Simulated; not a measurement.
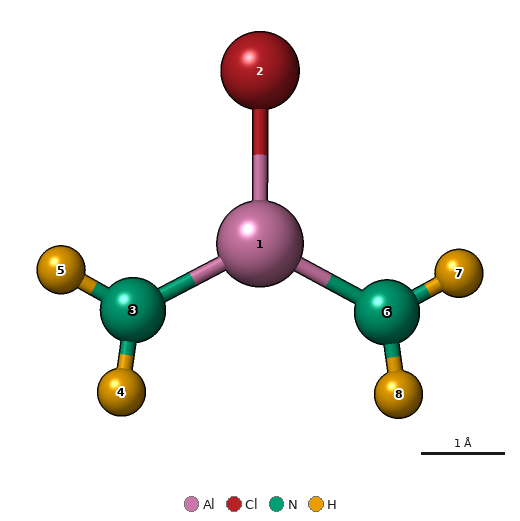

Figure 1. The input geometry (ball-and-stick view, seen at a tilt; atoms are numbered from 1 in the order of the input). Sticks mark near contacts.

# Molecular dynamics of AlN₂H₄Cl (part 1 of 3)

System: AlN₂H₄Cl.
Method: RKS PBE0-D4/6-31G*.

It belongs to a series of runs on one base structure; here: dynamics from the start. Figures and captions count atoms from 1; the log counts them from 0 in places.

### Input file
```yaml
crystal:
  periodic: [false, false, false]
  atoms:
    - { symbol: Al, position_ang: [-0.002347, 0.026533, -0.090898] }
    - { symbol: Cl, position_ang: [-0.013789, 0.140965, 2.016416] }
    - { symbol: "N", position_ang: [1.561301, 0.095941, -0.912749] }
    - { symbol: H, position_ang: [1.706013, 0.038258, -1.910158] }
    - { symbol: H, position_ang: [2.441774, 0.195492, -0.428712] }
    - { symbol: "N", position_ang: [-1.557568, -0.132864, -0.916083] }
    - { symbol: H, position_ang: [-2.442864, -0.178437, -0.432721] }
    - { symbol: H, position_ang: [-1.692518, -0.185888, -1.915095] }
basis:
  gaussian: { orbitals: "6-31G*" }
hamiltonian:
  xc: pbe0
  dispersion: d4
md:
  timestep: 0.5
  n_steps: 300
  ensemble: nvt_langevin
  temperature: 100.0
  initial_velocities: maxwell_boltzmann
  seed: 390215
  friction: 0.001
```

Run as:
```bash
dft run input.yaml --threads 1 --pin off --max-ram 2048MiB --backend cpu --events-out ev --progress --plain --runs-dir out
```

### Output
```
Engine: dft, x86_64-unknown-linux-gnu
Functional definition: PBE0
  parameter a = 0.25
  parameter kappa = 0.804
  parameter beta = 0.06672455060314922
  exchange = (1 - a)*pbe_x(kappa = kappa, mu = beta*pi^2/3) + a*exact_x
  correlation = pbe_c(beta = beta)
813 factors; integrals over basis functions are off by at most 4.5e-4 eV
mean field evaluation 1: about -22146.1808 eV, gradient 7.4e1 eV
mean field evaluation 2: about -22134.9585 eV, gradient 9.8e1 eV
mean field evaluation 4: about -22156.8674 eV, gradient 2.5e0 eV
mean field evaluation 8: about -22156.8947 eV, gradient 7.9e-2 eV
mean field evaluation 16: about -22156.8947 eV, gradient 4.1e-6 eV
mean field -22156.89471281 eV, -814.2508622129 hartree, gradient 4.1e-6 eV, S^2 0.000000; 0 other end points of the search recorded, 0 dependent functions left out
the calculation of the forces begins
reference -22156.89474111 eV, -814.2508632531 hartree; 24, 24 occupied and 52, 52 virtual orbitals, 813 factors
md step     0: t =     0.00 fs  T =    87.5 K  F+E_penalty+E_count = -22157.02527819 eV  E_kin = 0.090482 eV  (26 SCF iters)
these checks for a lower state are left out or cut short: starts, cluster_reference, orbital_swaps, neighbouring_geometries, increment
813 factors; integrals over basis functions are off by at most 4.5e-4 eV
mean field -22156.89273375 eV, -814.2507894840 hartree, gradient 2.2e-5 eV, S^2 0.000000; 0 other end points of the search recorded, 0 dependent functions left out
the calculation of the forces begins
reference -22156.89276206 eV, -814.2507905243 hartree; 24, 24 occupied and 52, 52 virtual orbitals, 813 factors
md step     1: t =     0.50 fs  T =    83.9 K  F+E_penalty+E_count = -22157.02331902 eV  E_kin = 0.086808 eV  (23 SCF iters)
[... from here on the SCF iterations and repeated set-up lines of each step are left out, up to the last step ...]
md step     2: t =     1.00 fs  T =    79.3 K  F+E_penalty+E_count = -22157.01838609 eV  E_kin = 0.081955 eV  (23 SCF iters)
md step     3: t =     1.50 fs  T =    70.6 K  F+E_penalty+E_count = -22157.01259801 eV  E_kin = 0.072972 eV  (23 SCF iters)
md step     4: t =     2.00 fs  T =    66.0 K  F+E_penalty+E_count = -22157.00825394 eV  E_kin = 0.068265 eV  (23 SCF iters)
md step     5: t =     2.50 fs  T =    65.0 K  F+E_penalty+E_count = -22157.00661221 eV  E_kin = 0.067191 eV  (23 SCF iters)
md step     6: t =     3.00 fs  T =    65.9 K  F+E_penalty+E_count = -22157.00757844 eV  E_kin = 0.068174 eV  (23 SCF iters)
md step     7: t =     3.50 fs  T =    68.1 K  F+E_penalty+E_count = -22157.00984294 eV  E_kin = 0.070400 eV  (24 SCF iters)
md step     8: t =     4.00 fs  T =    68.5 K  F+E_penalty+E_count = -22157.01134713 eV  E_kin = 0.070799 eV  (23 SCF iters)
md step     9: t =     4.50 fs  T =    69.0 K  F+E_penalty+E_count = -22157.01037297 eV  E_kin = 0.071393 eV  (23 SCF iters)
md step    10: t =     5.00 fs  T =    63.7 K  F+E_penalty+E_count = -22157.00631715 eV  E_kin = 0.065911 eV  (23 SCF iters)
md step    11: t =     5.50 fs  T =    59.5 K  F+E_penalty+E_count = -22157.00006271 eV  E_kin = 0.061514 eV  (23 SCF iters)
md step    12: t =     6.00 fs  T =    54.0 K  F+E_penalty+E_count = -22156.99353213 eV  E_kin = 0.055789 eV  (23 SCF iters)
md step    13: t =     6.50 fs  T =    48.2 K  F+E_penalty+E_count = -22156.98891820 eV  E_kin = 0.049792 eV  (23 SCF iters)
md step    14: t =     7.00 fs  T =    46.9 K  F+E_penalty+E_count = -22156.98754882 eV  E_kin = 0.048447 eV  (22 SCF iters)
md step    15: t =     7.50 fs  T =    48.8 K  F+E_penalty+E_count = -22156.98942372 eV  E_kin = 0.050505 eV  (23 SCF iters)
md step    16: t =     8.00 fs  T =    51.3 K  F+E_penalty+E_count = -22156.99314416 eV  E_kin = 0.053037 eV  (23 SCF iters)
md step    17: t =     8.50 fs  T =    52.2 K  F+E_penalty+E_count = -22156.99668545 eV  E_kin = 0.053961 eV  (23 SCF iters)
md step    18: t =     9.00 fs  T =    53.6 K  F+E_penalty+E_count = -22156.99823536 eV  E_kin = 0.055392 eV  (23 SCF iters)
md step    19: t =     9.50 fs  T =    53.6 K  F+E_penalty+E_count = -22156.99688800 eV  E_kin = 0.055424 eV  (23 SCF iters)
md step    20: t =    10.00 fs  T =    49.4 K  F+E_penalty+E_count = -22156.99299440 eV  E_kin = 0.051099 eV  (23 SCF iters)
md step    21: t =    10.50 fs  T =    43.3 K  F+E_penalty+E_count = -22156.98814857 eV  E_kin = 0.044741 eV  (23 SCF iters)
md step    22: t =    11.00 fs  T =    38.9 K  F+E_penalty+E_count = -22156.98452349 eV  E_kin = 0.040213 eV  (26 SCF iters)
md step    23: t =    11.50 fs  T =    38.9 K  F+E_penalty+E_count = -22156.98376249 eV  E_kin = 0.040181 eV  (22 SCF iters)
md step    24: t =    12.00 fs  T =    40.7 K  F+E_penalty+E_count = -22156.98611364 eV  E_kin = 0.042097 eV  (23 SCF iters)
md step    25: t =    12.50 fs  T =    44.5 K  F+E_penalty+E_count = -22156.99024345 eV  E_kin = 0.045978 eV  (23 SCF iters)
md step    26: t =    13.00 fs  T =    49.5 K  F+E_penalty+E_count = -22156.99411905 eV  E_kin = 0.051160 eV  (23 SCF iters)
md step    27: t =    13.50 fs  T =    50.6 K  F+E_penalty+E_count = -22156.99578671 eV  E_kin = 0.052320 eV  (23 SCF iters)
md step    28: t =    14.00 fs  T =    48.9 K  F+E_penalty+E_count = -22156.99451812 eV  E_kin = 0.050617 eV  (24 SCF iters)
md step    29: t =    14.50 fs  T =    45.7 K  F+E_penalty+E_count = -22156.99102543 eV  E_kin = 0.047279 eV  (23 SCF iters)
md step    30: t =    15.00 fs  T =    43.2 K  F+E_penalty+E_count = -22156.98679081 eV  E_kin = 0.044623 eV  (23 SCF iters)
md step    31: t =    15.50 fs  T =    41.1 K  F+E_penalty+E_count = -22156.98356369 eV  E_kin = 0.042552 eV  (22 SCF iters)
md step    32: t =    16.00 fs  T =    39.6 K  F+E_penalty+E_count = -22156.98277224 eV  E_kin = 0.040976 eV  (22 SCF iters)
md step    33: t =    16.50 fs  T =    41.4 K  F+E_penalty+E_count = -22156.98493038 eV  E_kin = 0.042786 eV  (22 SCF iters)
md step    34: t =    17.00 fs  T =    45.0 K  F+E_penalty+E_count = -22156.98926927 eV  E_kin = 0.046585 eV  (22 SCF iters)
md step    35: t =    17.50 fs  T =    49.8 K  F+E_penalty+E_count = -22156.99386785 eV  E_kin = 0.051459 eV  (23 SCF iters)
md step    36: t =    18.00 fs  T =    53.0 K  F+E_penalty+E_count = -22156.99665947 eV  E_kin = 0.054852 eV  (23 SCF iters)
md step    37: t =    18.50 fs  T =    50.2 K  F+E_penalty+E_count = -22156.99639557 eV  E_kin = 0.051941 eV  (23 SCF iters)
md step    38: t =    19.00 fs  T =    46.5 K  F+E_penalty+E_count = -22156.99320493 eV  E_kin = 0.048120 eV  (24 SCF iters)
md step    39: t =    19.50 fs  T =    41.5 K  F+E_penalty+E_count = -22156.98850388 eV  E_kin = 0.042889 eV  (23 SCF iters)
md step    40: t =    20.00 fs  T =    38.5 K  F+E_penalty+E_count = -22156.98431747 eV  E_kin = 0.039767 eV  (23 SCF iters)
md step    41: t =    20.50 fs  T =    36.2 K  F+E_penalty+E_count = -22156.98234739 eV  E_kin = 0.037435 eV  (22 SCF iters)
md step    42: t =    21.00 fs  T =    35.6 K  F+E_penalty+E_count = -22156.98314386 eV  E_kin = 0.036819 eV  (22 SCF iters)
md step    43: t =    21.50 fs  T =    38.4 K  F+E_penalty+E_count = -22156.98597044 eV  E_kin = 0.039753 eV  (22 SCF iters)
md step    44: t =    22.00 fs  T =    41.0 K  F+E_penalty+E_count = -22156.98897006 eV  E_kin = 0.042369 eV  (23 SCF iters)
md step    45: t =    22.50 fs  T =    42.2 K  F+E_penalty+E_count = -22156.99013886 eV  E_kin = 0.043590 eV  (26 SCF iters)
md step    46: t =    23.00 fs  T =    39.6 K  F+E_penalty+E_count = -22156.98845212 eV  E_kin = 0.040990 eV  (23 SCF iters)
md step    47: t =    23.50 fs  T =    35.5 K  F+E_penalty+E_count = -22156.98439255 eV  E_kin = 0.036730 eV  (23 SCF iters)
md step    48: t =    24.00 fs  T =    30.4 K  F+E_penalty+E_count = -22156.97956486 eV  E_kin = 0.031410 eV  (22 SCF iters)
md step    49: t =    24.50 fs  T =    26.7 K  F+E_penalty+E_count = -22156.97582754 eV  E_kin = 0.027643 eV  (22 SCF iters)
md step    50: t =    25.00 fs  T =    24.7 K  F+E_penalty+E_count = -22156.97441401 eV  E_kin = 0.025524 eV  (23 SCF iters)
md step    51: t =    25.50 fs  T =    25.5 K  F+E_penalty+E_count = -22156.97566604 eV  E_kin = 0.026320 eV  (23 SCF iters)
md step    52: t =    26.00 fs  T =    28.3 K  F+E_penalty+E_count = -22156.97877118 eV  E_kin = 0.029224 eV  (22 SCF iters)
md step    53: t =    26.50 fs  T =    31.6 K  F+E_penalty+E_count = -22156.98224664 eV  E_kin = 0.032710 eV  (23 SCF iters)
md step    54: t =    27.00 fs  T =    34.8 K  F+E_penalty+E_count = -22156.98465716 eV  E_kin = 0.035957 eV  (23 SCF iters)
md step    55: t =    27.50 fs  T =    34.3 K  F+E_penalty+E_count = -22156.98503408 eV  E_kin = 0.035423 eV  (23 SCF iters)
md step    56: t =    28.00 fs  T =    34.3 K  F+E_penalty+E_count = -22156.98341487 eV  E_kin = 0.035441 eV  (23 SCF iters)
md step    57: t =    28.50 fs  T =    31.3 K  F+E_penalty+E_count = -22156.98085251 eV  E_kin = 0.032369 eV  (23 SCF iters)
md step    58: t =    29.00 fs  T =    29.6 K  F+E_penalty+E_count = -22156.97914557 eV  E_kin = 0.030605 eV  (23 SCF iters)
md step    59: t =    29.50 fs  T =    30.9 K  F+E_penalty+E_count = -22156.97963590 eV  E_kin = 0.031905 eV  (23 SCF iters)
md step    60: t =    30.00 fs  T =    32.6 K  F+E_penalty+E_count = -22156.98251211 eV  E_kin = 0.033686 eV  (23 SCF iters)
md step    61: t =    30.50 fs  T =    35.7 K  F+E_penalty+E_count = -22156.98681251 eV  E_kin = 0.036890 eV  (23 SCF iters)
md step    62: t =    31.00 fs  T =    38.9 K  F+E_penalty+E_count = -22156.99100357 eV  E_kin = 0.040208 eV  (23 SCF iters)
md step    63: t =    31.50 fs  T =    40.6 K  F+E_penalty+E_count = -22156.99363246 eV  E_kin = 0.041993 eV  (23 SCF iters)
md step    64: t =    32.00 fs  T =    40.0 K  F+E_penalty+E_count = -22156.99387614 eV  E_kin = 0.041331 eV  (23 SCF iters)
md step    65: t =    32.50 fs  T =    37.1 K  F+E_penalty+E_count = -22156.99223324 eV  E_kin = 0.038380 eV  (23 SCF iters)
md step    66: t =    33.00 fs  T =    35.9 K  F+E_penalty+E_count = -22156.98994177 eV  E_kin = 0.037168 eV  (23 SCF iters)
md step    67: t =    33.50 fs  T =    34.7 K  F+E_penalty+E_count = -22156.98837734 eV  E_kin = 0.035842 eV  (23 SCF iters)
md step    68: t =    34.00 fs  T =    34.8 K  F+E_penalty+E_count = -22156.98855010 eV  E_kin = 0.035950 eV  (26 SCF iters)
md step    69: t =    34.50 fs  T =    35.9 K  F+E_penalty+E_count = -22156.99053609 eV  E_kin = 0.037102 eV  (23 SCF iters)
md step    70: t =    35.00 fs  T =    37.5 K  F+E_penalty+E_count = -22156.99363080 eV  E_kin = 0.038732 eV  (23 SCF iters)
md step    71: t =    35.50 fs  T =    40.7 K  F+E_penalty+E_count = -22156.99681542 eV  E_kin = 0.042046 eV  (23 SCF iters)
md step    72: t =    36.00 fs  T =    42.6 K  F+E_penalty+E_count = -22156.99909618 eV  E_kin = 0.044029 eV  (23 SCF iters)
md step    73: t =    36.50 fs  T =    43.9 K  F+E_penalty+E_count = -22156.99973975 eV  E_kin = 0.045439 eV  (23 SCF iters)
md step    74: t =    37.00 fs  T =    43.1 K  F+E_penalty+E_count = -22156.99869611 eV  E_kin = 0.044528 eV  (23 SCF iters)
md step    75: t =    37.50 fs  T =    40.5 K  F+E_penalty+E_count = -22156.99670579 eV  E_kin = 0.041843 eV  (23 SCF iters)
md step    76: t =    38.00 fs  T =    39.5 K  F+E_penalty+E_count = -22156.99498337 eV  E_kin = 0.040875 eV  (23 SCF iters)
md step    77: t =    38.50 fs  T =    39.0 K  F+E_penalty+E_count = -22156.99435819 eV  E_kin = 0.040352 eV  (23 SCF iters)
md step    78: t =    39.00 fs  T =    41.2 K  F+E_penalty+E_count = -22156.99533263 eV  E_kin = 0.042564 eV  (22 SCF iters)
md step    79: t =    39.50 fs  T =    43.1 K  F+E_penalty+E_count = -22156.99751252 eV  E_kin = 0.044608 eV  (22 SCF iters)
md step    80: t =    40.00 fs  T =    44.8 K  F+E_penalty+E_count = -22156.99954414 eV  E_kin = 0.046304 eV  (23 SCF iters)
md step    81: t =    40.50 fs  T =    46.7 K  F+E_penalty+E_count = -22157.00028597 eV  E_kin = 0.048324 eV  (23 SCF iters)
md step    82: t =    41.00 fs  T =    45.2 K  F+E_penalty+E_count = -22156.99907969 eV  E_kin = 0.046706 eV  (23 SCF iters)
md step    83: t =    41.50 fs  T =    42.1 K  F+E_penalty+E_count = -22156.99619558 eV  E_kin = 0.043564 eV  (23 SCF iters)
md step    84: t =    42.00 fs  T =    37.9 K  F+E_penalty+E_count = -22156.99270791 eV  E_kin = 0.039207 eV  (23 SCF iters)
md step    85: t =    42.50 fs  T =    35.3 K  F+E_penalty+E_count = -22156.98983846 eV  E_kin = 0.036530 eV  (22 SCF iters)
md step    86: t =    43.00 fs  T =    35.0 K  F+E_penalty+E_count = -22156.98836719 eV  E_kin = 0.036165 eV  (22 SCF iters)
md step    87: t =    43.50 fs  T =    34.6 K  F+E_penalty+E_count = -22156.98851990 eV  E_kin = 0.035754 eV  (22 SCF iters)
md step    88: t =    44.00 fs  T =    37.4 K  F+E_penalty+E_count = -22156.99000962 eV  E_kin = 0.038704 eV  (23 SCF iters)
md step    89: t =    44.50 fs  T =    39.6 K  F+E_penalty+E_count = -22156.99178282 eV  E_kin = 0.040978 eV  (23 SCF iters)
md step    90: t =    45.00 fs  T =    39.5 K  F+E_penalty+E_count = -22156.99277571 eV  E_kin = 0.040796 eV  (23 SCF iters)
md step    91: t =    45.50 fs  T =    38.4 K  F+E_penalty+E_count = -22156.99265589 eV  E_kin = 0.039697 eV  (26 SCF iters)
md step    92: t =    46.00 fs  T =    37.1 K  F+E_penalty+E_count = -22156.99152328 eV  E_kin = 0.038317 eV  (23 SCF iters)
md step    93: t =    46.50 fs  T =    34.7 K  F+E_penalty+E_count = -22156.99000768 eV  E_kin = 0.035854 eV  (23 SCF iters)
md step    94: t =    47.00 fs  T =    34.0 K  F+E_penalty+E_count = -22156.98916843 eV  E_kin = 0.035147 eV  (23 SCF iters)
md step    95: t =    47.50 fs  T =    34.6 K  F+E_penalty+E_count = -22156.98959800 eV  E_kin = 0.035743 eV  (23 SCF iters)
md step    96: t =    48.00 fs  T =    36.6 K  F+E_penalty+E_count = -22156.99135604 eV  E_kin = 0.037818 eV  (23 SCF iters)
md step    97: t =    48.50 fs  T =    39.3 K  F+E_penalty+E_count = -22156.99414382 eV  E_kin = 0.040657 eV  (23 SCF iters)
md step    98: t =    49.00 fs  T =    42.7 K  F+E_penalty+E_count = -22156.99704246 eV  E_kin = 0.044206 eV  (23 SCF iters)
md step    99: t =    49.50 fs  T =    44.9 K  F+E_penalty+E_count = -22156.99905711 eV  E_kin = 0.046401 eV  (23 SCF iters)
md step   100: t =    50.00 fs  T =    45.1 K  F+E_penalty+E_count = -22156.99976217 eV  E_kin = 0.046686 eV  (23 SCF iters)
md step   101: t =    50.50 fs  T =    43.9 K  F+E_penalty+E_count = -22156.99935981 eV  E_kin = 0.045420 eV  (23 SCF iters)
md step   102: t =    51.00 fs  T =    43.6 K  F+E_penalty+E_count = -22156.99851229 eV  E_kin = 0.045122 eV  (23 SCF iters)
md step   103: t =    51.50 fs  T =    42.8 K  F+E_penalty+E_count = -22156.99794149 eV  E_kin = 0.044276 eV  (23 SCF iters)
md step   104: t =    52.00 fs  T =    42.0 K  F+E_penalty+E_count = -22156.99796744 eV  E_kin = 0.043464 eV  (23 SCF iters)
md step   105: t =    52.50 fs  T =    41.8 K  F+E_penalty+E_count = -22156.99891388 eV  E_kin = 0.043257 eV  (23 SCF iters)
md step   106: t =    53.00 fs  T =    42.1 K  F+E_penalty+E_count = -22157.00059587 eV  E_kin = 0.043532 eV  (23 SCF iters)
md step   107: t =    53.50 fs  T =    44.2 K  F+E_penalty+E_count = -22157.00219396 eV  E_kin = 0.045667 eV  (23 SCF iters)
md step   108: t =    54.00 fs  T =    44.7 K  F+E_penalty+E_count = -22157.00286786 eV  E_kin = 0.046206 eV  (23 SCF iters)
md step   109: t =    54.50 fs  T =    43.1 K  F+E_penalty+E_count = -22157.00224493 eV  E_kin = 0.044620 eV  (23 SCF iters)
md step   110: t =    55.00 fs  T =    41.1 K  F+E_penalty+E_count = -22157.00051376 eV  E_kin = 0.042510 eV  (23 SCF iters)
md step   111: t =    55.50 fs  T =    39.5 K  F+E_penalty+E_count = -22156.99843402 eV  E_kin = 0.040851 eV  (23 SCF iters)
md step   112: t =    56.00 fs  T =    38.8 K  F+E_penalty+E_count = -22156.99690132 eV  E_kin = 0.040079 eV  (23 SCF iters)
md step   113: t =    56.50 fs  T =    37.3 K  F+E_penalty+E_count = -22156.99641274 eV  E_kin = 0.038599 eV  (23 SCF iters)
md step   114: t =    57.00 fs  T =    37.8 K  F+E_penalty+E_count = -22156.99703335 eV  E_kin = 0.039083 eV  (26 SCF iters)
md step   115: t =    57.50 fs  T =    38.8 K  F+E_penalty+E_count = -22156.99819535 eV  E_kin = 0.040167 eV  (23 SCF iters)
md step   116: t =    58.00 fs  T =    39.9 K  F+E_penalty+E_count = -22156.99910636 eV  E_kin = 0.041218 eV  (24 SCF iters)
md step   117: t =    58.50 fs  T =    41.0 K  F+E_penalty+E_count = -22156.99915951 eV  E_kin = 0.042446 eV  (23 SCF iters)
md step   118: t =    59.00 fs  T =    40.3 K  F+E_penalty+E_count = -22156.99809248 eV  E_kin = 0.041666 eV  (23 SCF iters)
md step   119: t =    59.50 fs  T =    38.1 K  F+E_penalty+E_count = -22156.99621276 eV  E_kin = 0.039420 eV  (24 SCF iters)
md step   120: t =    60.00 fs  T =    36.7 K  F+E_penalty+E_count = -22156.99414282 eV  E_kin = 0.037945 eV  (23 SCF iters)
md step   121: t =    60.50 fs  T =    35.0 K  F+E_penalty+E_count = -22156.99251714 eV  E_kin = 0.036185 eV  (23 SCF iters)
md step   122: t =    61.00 fs  T =    34.2 K  F+E_penalty+E_count = -22156.99169187 eV  E_kin = 0.035403 eV  (22 SCF iters)
md step   123: t =    61.50 fs  T =    34.4 K  F+E_penalty+E_count = -22156.99169649 eV  E_kin = 0.035554 eV  (22 SCF iters)
md step   124: t =    62.00 fs  T =    35.9 K  F+E_penalty+E_count = -22156.99234350 eV  E_kin = 0.037074 eV  (22 SCF iters)
md step   125: t =    62.50 fs  T =    36.2 K  F+E_penalty+E_count = -22156.99309739 eV  E_kin = 0.037463 eV  (23 SCF iters)
md step   126: t =    63.00 fs  T =    36.4 K  F+E_penalty+E_count = -22156.99332083 eV  E_kin = 0.037686 eV  (24 SCF iters)
md step   127: t =    63.50 fs  T =    36.5 K  F+E_penalty+E_count = -22156.99284438 eV  E_kin = 0.037700 eV  (23 SCF iters)
md step   128: t =    64.00 fs  T =    36.0 K  F+E_penalty+E_count = -22156.99155998 eV  E_kin = 0.037230 eV  (23 SCF iters)
md step   129: t =    64.50 fs  T =    35.0 K  F+E_penalty+E_count = -22156.98988970 eV  E_kin = 0.036194 eV  (23 SCF iters)
md step   130: t =    65.00 fs  T =    34.9 K  F+E_penalty+E_count = -22156.98855108 eV  E_kin = 0.036047 eV  (23 SCF iters)
md step   131: t =    65.50 fs  T =    33.6 K  F+E_penalty+E_count = -22156.98810686 eV  E_kin = 0.034788 eV  (23 SCF iters)
md step   132: t =    66.00 fs  T =    34.6 K  F+E_penalty+E_count = -22156.98890137 eV  E_kin = 0.035764 eV  (22 SCF iters)
md step   133: t =    66.50 fs  T =    35.8 K  F+E_penalty+E_count = -22156.99072995 eV  E_kin = 0.036986 eV  (22 SCF iters)
md step   134: t =    67.00 fs  T =    37.1 K  F+E_penalty+E_count = -22156.99299156 eV  E_kin = 0.038387 eV  (22 SCF iters)
md step   135: t =    67.50 fs  T =    38.4 K  F+E_penalty+E_count = -22156.99495975 eV  E_kin = 0.039679 eV  (23 SCF iters)
md step   136: t =    68.00 fs  T =    38.2 K  F+E_penalty+E_count = -22156.99613762 eV  E_kin = 0.039476 eV  (23 SCF iters)
md step   137: t =    68.50 fs  T =    39.2 K  F+E_penalty+E_count = -22156.99654399 eV  E_kin = 0.040548 eV  (26 SCF iters)
md step   138: t =    69.00 fs  T =    39.4 K  F+E_penalty+E_count = -22156.99663486 eV  E_kin = 0.040720 eV  (23 SCF iters)
md step   139: t =    69.50 fs  T =    39.1 K  F+E_penalty+E_count = -22156.99689638 eV  E_kin = 0.040381 eV  (23 SCF iters)
md step   140: t =    70.00 fs  T =    42.0 K  F+E_penalty+E_count = -22156.99775003 eV  E_kin = 0.043479 eV  (23 SCF iters)
md step   141: t =    70.50 fs  T =    43.8 K  F+E_penalty+E_count = -22156.99928101 eV  E_kin = 0.045318 eV  (23 SCF iters)
md step   142: t =    71.00 fs  T =    44.9 K  F+E_penalty+E_count = -22157.00119416 eV  E_kin = 0.046464 eV  (22 SCF iters)
md step   143: t =    71.50 fs  T =    47.0 K  F+E_penalty+E_count = -22157.00292716 eV  E_kin = 0.048608 eV  (23 SCF iters)
md step   144: t =    72.00 fs  T =    48.8 K  F+E_penalty+E_count = -22157.00393869 eV  E_kin = 0.050420 eV  (23 SCF iters)
md step   145: t =    72.50 fs  T =    49.4 K  F+E_penalty+E_count = -22157.00393404 eV  E_kin = 0.051101 eV  (23 SCF iters)
md step   146: t =    73.00 fs  T =    48.4 K  F+E_penalty+E_count = -22157.00299539 eV  E_kin = 0.050035 eV  (23 SCF iters)
md step   147: t =    73.50 fs  T =    46.9 K  F+E_penalty+E_count = -22157.00159039 eV  E_kin = 0.048481 eV  (23 SCF iters)
md step   148: t =    74.00 fs  T =    46.3 K  F+E_penalty+E_count = -22157.00047587 eV  E_kin = 0.047887 eV  (22 SCF iters)
md step   149: t =    74.50 fs  T =    45.4 K  F+E_penalty+E_count = -22156.99990940 eV  E_kin = 0.046897 eV  (22 SCF iters)
```

Cost: the PBE0-D4/6-31G* dynamics run behind this (8 atoms in its input) took 13 min (wall time) on one thread of Intel Xeon Platinum 8488C (Sapphire Rapids), with a peak memory of 0.16 GiB. The host was shared with other jobs. The program was a development build.
